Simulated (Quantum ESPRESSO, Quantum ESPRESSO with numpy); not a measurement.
# Carriers in CsH (invented, zincblende type), part 5 of 5

Wanted: the gap, valleys, effective masses and constant-relaxation-time transport of CsH (invented, zincblende type).

Quantum ESPRESSO 7.5; DFT PBE, scalar-relativistic, plane waves, GBRV ultrasoft pseudopotentials.

So far. Step 6 (Bands along a path): The path shows an indirect gap of 2.87 eV (valence top at W, conduction bottom at X). The least direct gap is 2.91 eV. Step 7 (Effective masses): The refined gap is 2.874 eV, 10 meV under the value on the ground-state mesh, which misses an extremum. Spin–orbit coupling is left out, and with these heavy atoms it can move the edges and change the masses.

### 8. Boltzmann transport at constant relaxation time

Boltzmann transport with one relaxation time: doping only moves the chemical potential, and τ drops out of the Seebeck and Hall coefficients.

This step: DFT PBE, scalar-relativistic, plane waves, GBRV ultrasoft pseudopotentials (Quantum ESPRESSO with numpy post-processing).

Numbers from this step:

```yaml
hole_density_of_states_mass_at_300_k: 15.7 m_e, all valleys
electron_density_of_states_mass_at_300_k: 2.58 m_e, all valleys; rough where light
gap_used: 2.874 eV
```

Rigid bands, constant relaxation time; rows that the mesh does not resolve are left out; x, y and z agree. Transport, by row, the first 40 of 48 rows:

```tsv
T (K)	doping (cm^-3, + holes)	mu - E_VBM (eV)	S x (uV/K)	sigma/tau x (1/(Ω m s))	kappa_e/tau x (W/(m K s))	S² sigma/tau x (W/(m K² s))	R_H, B along z (cm³/C)	Lorenz number (1e-8 V²/K²)	conductivity mass (m_e)	minority/majority carriers	mean S with tau ~ 1/DOS (uV/K)
300	-1.00e21	3.002	-78.8	2.65e19	1.75e14	1.64e11	-0.00529	2.2	1.06	5.70e-51	-50.9
300	-3.00e20	2.925	-148.2	8.30e18	5.05e13	1.82e11	-0.0176	2.03	1.02	3.80e-49	-107.2
300	-1.00e20	2.881	-228.7	2.82e18	1.64e13	1.47e11	-0.0531	1.94	1	6.20e-48	-180.1
300	-3.00e19	2.844	-326.7	8.52e17	4.84e12	9.09e10	-0.177	1.9	0.993	8.60e-47	-274.6
300	-1.00e19	2.814	-419.7	2.84e17	1.61e12	5.01e10	-0.532	1.88	0.99	8.30e-46	-366.4
300	-3.00e18	2.782	-522.8	8.54e16	4.81e11	2.33e10	-1.77	1.88	0.99	9.40e-45	-469.1
300	-1.00e18	2.754	-617.3	2.85e16	1.60e11	1.09e10	-5.32	1.88	0.99	8.50e-44	-563.5
300	-1.00e17	2.694	-815.7	2.85e15	1.60e10	1.89e9	-53.3	1.88	0.989	8.50e-42	-761.8
300	1.00e17	0.2496	1018	5.84e14	2.23e9	6.05e8	30.9	1.27	4.82	8.60e-42	1026
300	1.00e18	0.19	819.4	5.84e15	2.23e10	3.92e9	3.09	1.27	4.83	8.50e-44	827.3
300	3.00e18	0.1616	724.7	1.75e16	6.68e10	9.20e9	1.03	1.27	4.83	9.50e-45	732.7
300	1.00e19	0.1304	621	5.84e16	2.23e11	2.25e10	0.309	1.27	4.83	8.50e-46	629
300	3.00e19	0.1019	526.3	1.75e17	6.68e11	4.85e10	0.103	1.27	4.83	9.40e-47	534.5
300	1.00e20	0.0704	422.6	5.83e17	2.23e12	1.04e11	0.0306	1.28	4.83	8.30e-48	431.3
300	3.00e20	0.0407	327.9	1.74e18	6.74e12	1.87e11	0.00999	1.29	4.85	8.80e-49	338.3
300	1.00e21	0.005	224	5.74e18	2.30e13	2.88e11	0.00279	1.33	4.91	6.70e-50	238.9
600	-1.00e21	2.983	-138.5	2.54e19	2.98e14	4.87e11	-0.00525	1.95	1.11	3.00e-25	-94.8
600	-3.00e20	2.887	-227	7.92e18	8.79e13	4.08e11	-0.0176	1.85	1.07	6.30e-24	-177.9
600	-1.00e20	2.82	-316.6	2.67e18	2.90e13	2.68e11	-0.0529	1.81	1.06	7.00e-23	-264.6
600	-3.00e19	2.754	-418.4	8.04e17	8.68e12	1.41e11	-0.177	1.8	1.05	8.40e-22	-365.3
600	-1.00e19	2.696	-512.5	2.68e17	2.89e12	7.05e10	-0.53	1.79	1.05	7.70e-21	-459.1
600	-3.00e18	2.633	-616.1	8.06e16	8.67e11	3.06e10	-1.77	1.79	1.05	8.60e-20	-562.5
600	-1.00e18	2.576	-710.7	2.69e16	2.89e11	1.36e10	-5.3	1.79	1.05	7.80e-19	-657.1
600	-1.00e17	2.457	-909.1	2.69e15	2.89e10	2.22e9	-53	1.79	1.05	7.80e-17	-855.5
600	1.00e17	0.5394	1058	5.36e14	3.30e9	6.00e8	16.8	1.02	5.25	7.80e-17	1084
600	1.00e18	0.4204	859.5	5.36e15	3.30e10	3.96e9	1.68	1.02	5.25	7.80e-19	885.1
600	3.00e18	0.3635	764.8	1.61e16	9.89e10	9.41e9	0.56	1.02	5.25	8.60e-20	790.4
600	1.00e19	0.3012	661.1	5.36e16	3.30e11	2.34e10	0.168	1.02	5.25	7.70e-21	686.6
600	3.00e19	0.2443	566.4	1.61e17	9.89e11	5.16e10	0.0558	1.02	5.25	8.60e-22	592
600	1.00e20	0.1816	462.5	5.36e17	3.30e12	1.15e11	0.0166	1.03	5.26	7.70e-23	488.2
600	3.00e20	0.1233	367.4	1.60e18	9.97e12	2.16e11	0.00538	1.04	5.27	8.30e-24	393.4
600	1.00e21	0.056	262.3	5.30e18	3.39e13	3.65e11	0.00145	1.06	5.32	6.70e-25	289.1
900	-1.00e21	2.95	-180.1	2.38e19	3.64e14	7.70e11	-0.00518	1.7	1.19	1.50e-16	-129.4
900	-3.00e20	2.83	-275.5	7.40e18	1.11e14	5.62e11	-0.0175	1.66	1.14	2.30e-15	-222.4
900	-1.00e20	2.737	-367.6	2.49e18	3.69e13	3.37e11	-0.0525	1.65	1.13	2.30e-14	-313.3
900	-3.00e19	2.641	-470.4	7.51e17	1.11e13	1.66e11	-0.175	1.64	1.13	2.70e-13	-415.6
900	-1.00e19	2.555	-564.8	2.50e17	3.69e12	7.99e10	-0.526	1.64	1.12	2.40e-12	-509.9
900	-3.00e18	2.461	-668.4	7.52e16	1.11e12	3.36e10	-1.75	1.64	1.12	2.70e-11	-613.5
900	-1.00e18	2.376	-763.1	2.51e16	3.69e11	1.46e10	-5.26	1.64	1.12	2.50e-10	-708.1
900	-1.00e17	2.197	-961.5	2.51e15	3.69e10	2.32e9	-52.6	1.64	1.12	2.50e-8	-906.5
```

Mean of the diagonal. Seebeck coefficient against p-type doping:

```tsv
p-type doping (cm^-3)	300 K (μV/K)	600 K (μV/K)	900 K (μV/K)
1.0e17	1018	1058	1074
1.0e18	819	860	876
3.0e18	725	765	781
1.0e19	621	661	677
3.0e19	526	566	582
1.0e20	423	462	478
3.0e20	328	367	383
1.0e21	224	262	278
```

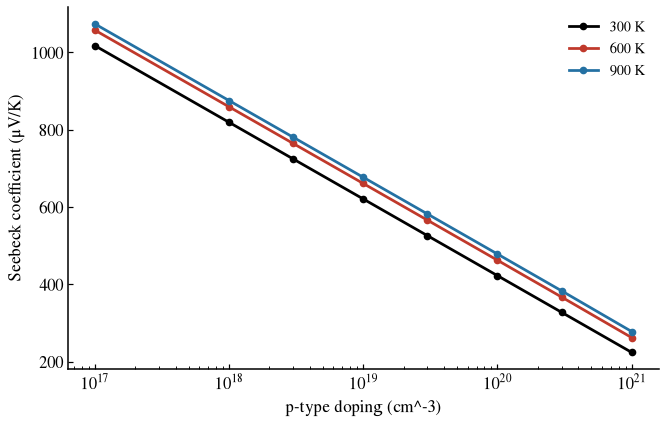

Seebeck coefficient against p-type doping.

The density of states has structure finer than the step of the table below, so its rows give means over 0.25 eV, whole bins alone (the curve runs from -1.5 to 4.36 eV). Peaks (eV: height): -0.040: 8.44, 3.320: 4.25, 4.300: 4.14.

Density of states against energy, zero at the valence-band maximum; means over each step:

```tsv
energy (eV)	density of states (states/eV/cell)
-1.25	0
-1.00	0.132
-0.75	0.468
-0.50	1.08
-0.25	3.37
0.00	2.95
0.25	0
0.50	0
0.75	0
1.00	0
1.25	0
1.50	0
1.75	0
2.00	0
2.25	0
2.50	0
2.75	0.00465
3.00	0.942
3.25	2.73
3.50	2.88
3.75	1.42
4.00	1.08
```

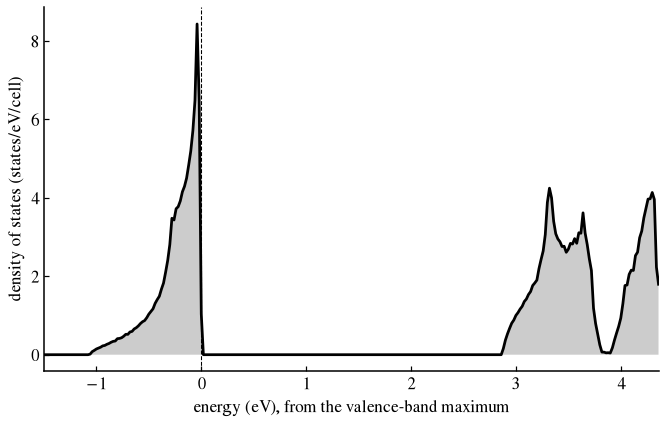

Density of states, plotted against energy.

Settings: bands on 16×16×16 points, 940 star functions (5 a point), sums on 99×99×99; no shift of the gap.

The thermal density-of-states mass of electrons, 2.6 mₑ, agrees with 2.4 mₑ from the curvature and the valley count.

### 9. Summary of results

```yaml
gap: 2.874 eV, indirect
valence_band_maximum: W
conduction_band_minimum: X
electron_masses_m: 0.694, 0.694, 3.14
electron_valleys: 3
hole_masses_m: 2.88, 2.88, 8.14
hole_valleys: 6
seebeck_coefficient_at_300_k_n_type_1e19_cm_minus3_x_y_z: -420, -420, -420 µV/K
seebeck_coefficient_at_300_k_p_type_1e19_cm_minus3_x_y_z: 621, 621, 621 µV/K
```

CsH (invented, zincblende type) has an indirect gap of 2.87 eV at this level, from W to X, with conductivity masses of 0.94 mₑ (from the curvature) for electrons and 3.7 mₑ for holes. The conduction valley is strongly anisotropic: its heaviest mass is 4.5 times its lightest. At 1e20 cm⁻³ and 300 K the power factor over τ is larger for electrons, by a factor of 1.4; equal relaxation times are assumed, which favours heavy bands. Between 1e17 and 1e18 cm⁻³ the Seebeck coefficient of holes falls by 198 µV/K, the (k/e) ln 10 = 198 µV/K a decade of a non-degenerate gas. At 300 K and 1e18 cm⁻³ the holes give a Lorenz number of 1.27e-8 V²/K², against 1.86e-8 for one parabolic band: bands that are flat along one direction or narrow against kT pull it down (1.49e-8 in two dimensions). Holes this heavy tend to trap themselves as small polarons, for which band transport fails. Semilocal functionals usually give gaps that are too small, and light masses that are too light along with them. Spin–orbit coupling is left out, which can shift and split bands of the heavier elements. The structure was built on a prototype and is not known to exist; its stability against other structures was not tested.

Wall times in the study that this comes from, which may hold more runs than are used here (Quantum ESPRESSO's pw.x, PBE, CsH, 2 atoms, cutoff 40 Ry), all on 4 MPI ranks of Arm Neoverse V1, shared host:

| run | k-mesh | dense mesh | runs | wall time |
| --- | --- | --- | --- | --- |
| SCF | 6×6×6 | – | 2 | 2.7 to 3.8 s each |
| cell relaxation | 6×6×6 | – | 1 | 21 s |
| states at fixed density | 16×16×16 | 16×16×16 | 1 | 30 s |
| bands at fixed density | – | – | 2 | 10 to 23 s each |

Each time is that of one step. Some steps read the files of earlier runs, which need not all be listed here.

[Launcher and loader lines and one remark on files are left out of these logs.]

[Logs are printed without paths, hosts, clocks, repeated set-up lines and the standing remarks that a program may print on its own settings, such as how far it seeks lower states.]

[Hosts, paths, dates, database ids (printed as entryN), source tags and the programs' standing remarks are cut or masked in the printed files.]
